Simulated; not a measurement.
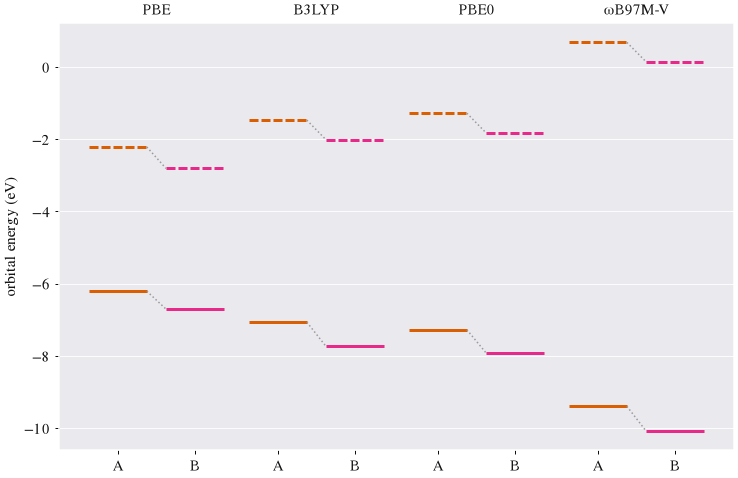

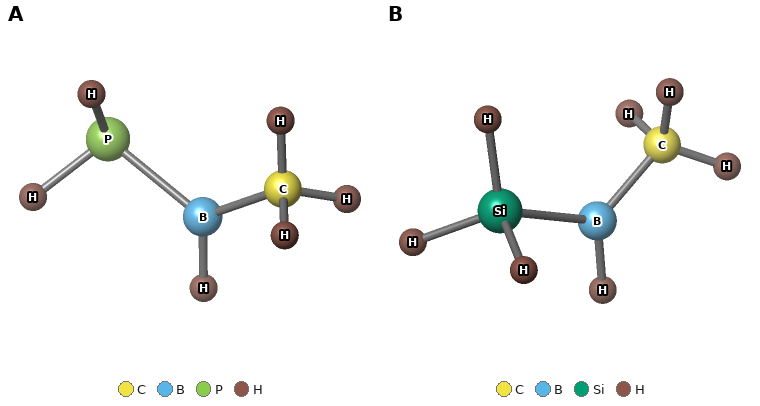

One change: A, CH₆BP (SMILES CBP), becomes B, CH₇BSi (SMILES CB[SiH3]). PH₂ on B is replaced by SiH₃. HOMO (solid) and LUMO (dashed) computed in def2-TZVPP at PBE0-D4/def2-TZVP geometries, both minima by their frequencies, gas phase. Empty levels above zero depend strongly on the basis.

**What does the change do to HOMO and LUMO?**

PBE: the HOMO falls by 0.50 eV, the LUMO falls by 0.60 eV, and the separation goes from 3.99 to 3.89 eV. B3LYP: the HOMO falls by 0.67 eV, the LUMO falls by 0.55 eV, and the separation goes from 5.59 to 5.72 eV. PBE0: the HOMO falls by 0.64 eV, the LUMO falls by 0.54 eV, and the separation goes from 5.99 to 6.09 eV. ωB97M-V: the HOMO falls by 0.69 eV, the LUMO falls by 0.54 eV, and the separation goes from 10.07 to 10.22 eV.

**Do the functionals agree on the effect?**

They agree on the direction for both levels; the HOMO shift lies between −0.69 and −0.50 eV and the LUMO shift between −0.60 and −0.54 eV, while the separations themselves differ by up to 6.3 eV between functionals.
